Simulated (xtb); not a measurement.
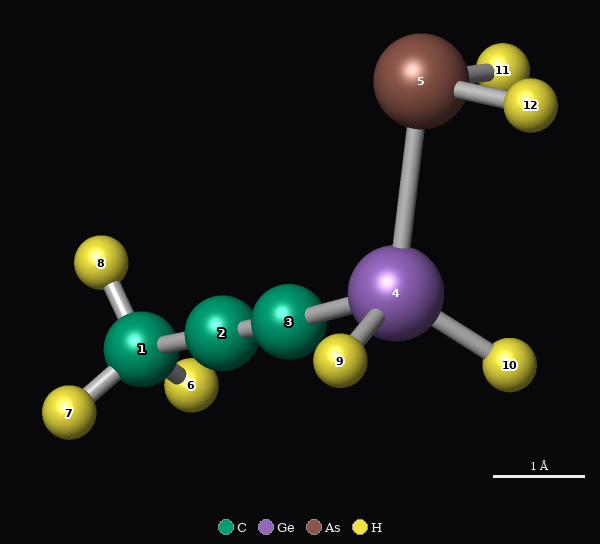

*The structure (ball-and-stick view, seen at a tilt; atoms are numbered from 1 in the order of the input). Sticks mark near contacts.*

**Energy and gradient calculation of C3H7AsGe**

- system: C3H7AsGe, SMILES CC#[C][GeH2][AsH2]
- method: GFN0-xTB (xtb 6.7.1)

The geometry comes from this level: GFN2-xTB.

**The input (struc.xyz)**
```
12

C     -1.486390    -0.777040     2.378280
C     -0.582330    -0.327970     1.340750
C      0.184690     0.059320     0.494360
Ge     1.308620     0.634860    -0.925850
As     0.058750     1.028980    -2.920300
H     -1.294680    -1.824530     2.610810
H     -1.343310    -0.182910     3.280590
H     -2.518880    -0.671670     2.044850
H      2.008010     1.874800    -0.398450
H      2.410680    -0.406420    -1.005130
H     -0.064940    -0.448790    -3.160560
H      1.319790     1.041360    -3.739350
```

Machine: 1 thread of Intel Xeon @ 2.50GHz (Skylake/Cascade Lake), 176 GiB of memory available, shared host.

Command:
```bash
xtb --grad --gfn 0 -- struc.xyz > struc.out
```

**The program's output**
```
* xtb version 6.7.1
   ID    Z sym.   atoms
    1    6 C      1-3
    2   32 Ge     4
    3   33 As     5
    4    1 H      6-12

           -------------------------------------------------
          |                Calculation Setup                |
           -------------------------------------------------

          program call               : xtb --grad --gfn 0 -- struc.xyz
          coordinate file            : struc.xyz
          omp threads                :                     1

           -------------------------------------------------
          |                 G F N 0 - x T B                 |
           -------------------------------------------------

      * Hamiltonian:
        H0-scaling (s, p, d)           2.000000    2.486800    2.270000
        zeta-weighting                 1.000000
      * Dispersion:
        s8                             2.850000
        a1                             0.800000
        a2                             4.600000
        s9                             0.000000
      * Repulsion:
        kExp                           1.500000
        rExp                           1.000000
      * Coulomb:
        alpha                          0.000000
        third order                    atomic
        anisotropic                    false
      * Polar bond correction:
        rad-shift                      0.053700
        strength                      -0.012900
        en-exp                         3.484700
        en-scale                       0.509700

          ...................................................
          :                      SETUP                      :
          :.................................................:
          :  # basis functions                  46          :
          :  # atomic orbitals                  44          :
          :  # shells                           26          :
          :  # electrons                        28          :
          :  electronic temp.          300.0000000     K    :
          :  accuracy                    1.0000000          :
          :  -> integral cutoff          0.2500000E+02      :
          :  -> integral neglect         0.1000000E-07      :
          ...................................................
  Checking positiv definite overlap ...  done.

         #    Occupation            Energy/Eh            Energy/eV
      -------------------------------------------------------------
         1        2.0000           -0.6528645             -17.7653
       ...           ...                  ...                  ...
         8        2.0000           -0.5022812             -13.6678
         9        2.0000           -0.4941006             -13.4452
        10        2.0000           -0.4835543             -13.1582
        11        2.0000           -0.4679294             -12.7330
        12        2.0000           -0.4521084             -12.3025
        13        2.0000           -0.4486845             -12.2093
        14        2.0000           -0.4194065             -11.4126 (HOMO)
        15                         -0.2432702              -6.6197 (LUMO)
        16                         -0.2362450              -6.4286
        17                         -0.2272608              -6.1841
        18                         -0.1959023              -5.3308
        19                         -0.1574275              -4.2838
       ...                                ...                  ...
        44                          1.7321843              47.1351
      -------------------------------------------------------------
                  HL-Gap            0.1761363 Eh            4.7929 eV
             Fermi-level            0.0000000 Eh            0.0000 eV

 EHT (total)                   0 d,  0 h,  0 min,  0.004 sec
 EHT setup                      ...        0 min,  0.000 sec (  1.867%)
 Coordination number            ...        0 min,  0.000 sec (  0.839%)
 EEQ model density              ...        0 min,  0.000 sec (  1.066%)
 D4 Dispersion                  ...        0 min,  0.000 sec (  3.071%)
 Integral evaluation            ...        0 min,  0.002 sec ( 34.473%)
 Cholesky factorization         ...        0 min,  0.000 sec (  1.297%)
 Zeroth order Hamiltonian       ...        0 min,  0.001 sec ( 11.434%)
 Gradient calculation           ...        0 min,  0.002 sec ( 43.612%)

         :::::::::::::::::::::::::::::::::::::::::::::::::::::
         ::                     SUMMARY                     ::
         :::::::::::::::::::::::::::::::::::::::::::::::::::::
         :: total energy             -14.730241775621 Eh    ::
         :: gradient norm              0.018133053205 Eh/a0 ::
         :: HOMO-LUMO gap              4.792913886243 eV    ::
         ::.................................................::
         :: H0 energy                -14.861035249138 Eh    ::
         :: repulsion energy           0.228288186791 Eh    ::
         :: electrostat energy        -0.094356674299 Eh    ::
         :: -> Gsolv                   0.000000000000 Eh    ::
         ::    -> Gsasa                0.000000000000 Eh    ::
         ::    -> Gshift               0.000000000000 Eh    ::
         :: dispersion energy         -0.003138038976 Eh    ::
         :: short-range corr.          0.000000000000 Eh    ::
         :: add. restraining           0.000000000000 Eh    ::
         :: total charge               0.000000000000 e     ::
         :::::::::::::::::::::::::::::::::::::::::::::::::::::

           -------------------------------------------------
          |                Property Printout                |
           -------------------------------------------------

    * Orbital Energies and Occupations

         #    Occupation            Energy/Eh            Energy/eV
      -------------------------------------------------------------
         1        2.0000           -0.6528645             -17.7653
         2        2.0000           -0.6404850             -17.4285
         3        2.0000           -0.6277444             -17.0818
         4        2.0000           -0.6192539             -16.8508
         5        2.0000           -0.5486406             -14.9293
         6        2.0000           -0.5367373             -14.6054
         7        2.0000           -0.5367270             -14.6051
         8        2.0000           -0.5022812             -13.6678
         9        2.0000           -0.4941006             -13.4452
        10        2.0000           -0.4835543             -13.1582
        11        2.0000           -0.4679294             -12.7330
        12        2.0000           -0.4521084             -12.3025
        13        2.0000           -0.4486845             -12.2093
        14        2.0000           -0.4194065             -11.4126 (HOMO)
        15                         -0.2432702              -6.6197 (LUMO)
        16                         -0.2362450              -6.4286
        17                         -0.2272608              -6.1841
        18                         -0.1959023              -5.3308
        19                         -0.1574275              -4.2838
        20                         -0.1426619              -3.8820
        21                         -0.1177242              -3.2034
        22                         -0.1030389              -2.8038
        23                         -0.0996995              -2.7130
        24                         -0.0899447              -2.4475
        25                         -0.0885063              -2.4084
       ...                                ...                  ...
        44                          1.7321843              47.1351
      -------------------------------------------------------------
                  HL-Gap            0.1761363 Eh            4.7929 eV
             Fermi-level            0.0000000 Eh            0.0000 eV

     #   Z          covCN         q      C6AA      α(0)
     1   6 C        3.753    -0.303    30.006     7.905
     2   6 C        1.962     0.037    30.641     8.929
     3   6 C        1.877    -0.368    43.621    10.655
     4  32 Ge       3.705     0.618   174.227    23.544
     5  33 As       2.883    -0.127   240.769    28.195
     6   1 H        0.925     0.114     1.662     2.016
     7   1 H        0.925     0.115     1.655     2.012
     8   1 H        0.925     0.113     1.667     2.019
     9   1 H        0.934    -0.117     6.205     3.895
    10   1 H        0.934    -0.120     6.303     3.926
    11   1 H        0.971     0.024     2.668     2.553
    12   1 H        0.971     0.013     2.829     2.629

 Mol. C6AA /au·bohr⁶  :       3404.882867
 Mol. C8AA /au·bohr⁸  :     159149.001660
 Mol. α(0) /au        :         98.276033

Wiberg/Mayer (AO) data.
largest (>0.10) Wiberg bond orders for each atom

 ---------------------------------------------------------------------------
     #   Z sym  total        # sym  WBO       # sym  WBO       # sym  WBO
 ---------------------------------------------------------------------------
     1   6 C    3.972 --     2 C    1.044     8 H    0.960     7 H    0.960
                             6 H    0.960
     2   6 C    3.937 --     3 C    2.747     1 C    1.044
     3   6 C    3.901 --     2 C    2.747     4 Ge   0.965
     4  32 Ge   3.996 --     5 As   1.052     3 C    0.965     9 H    0.868
                            10 H    0.865
     5  33 As   3.052 --     4 Ge   1.052    12 H    0.914    11 H    0.909
     6   1 H    0.985 --     1 C    0.960
     7   1 H    0.985 --     1 C    0.960
     8   1 H    0.985 --     1 C    0.960
     9   1 H    0.969 --     4 Ge   0.868
    10   1 H    0.972 --     4 Ge   0.865
    11   1 H    0.973 --     5 As   0.909
    12   1 H    0.971 --     5 As   0.914
 ---------------------------------------------------------------------------

Topologies differ in total number of bonds
Writing topology from bond orders to xtbtopo.mol

 dipole moment from electron density (au)
     X       Y       Z
  -0.7552  -0.0358   0.1210  total (Debye):    1.946

           -------------------------------------------------
          | TOTAL ENERGY              -14.730241775621 Eh   |
          | GRADIENT NORM               0.018133053205 Eh/α |
          | HOMO-LUMO GAP               4.792913886243 eV   |
           -------------------------------------------------

------------------------------------------------------------------------
------------------------------------------------------------------------
 total:
 *  cpu-time:     0 d,  0 h,  0 min,  0.016 sec
 * ratio c/w:     1.000 speedup
 SCF:
 *  cpu-time:     0 d,  0 h,  0 min,  0.005 sec
 * ratio c/w:     1.000 speedup
```

**Key numbers**

| quantity | value |
| --- | --- |
| outcome | converged |
| electrons treated | 28 |
| total energy | −14.730242 hartree |
| dispersion energy | −0.003138 hartree |
| basis functions | 46 |
| largest force | 0.516 eV/Å |
| HOMO | −11.41 eV |
| LUMO | −6.62 eV |
| dipole moment | 1.95 D |
| peak memory | 0.07 GiB |
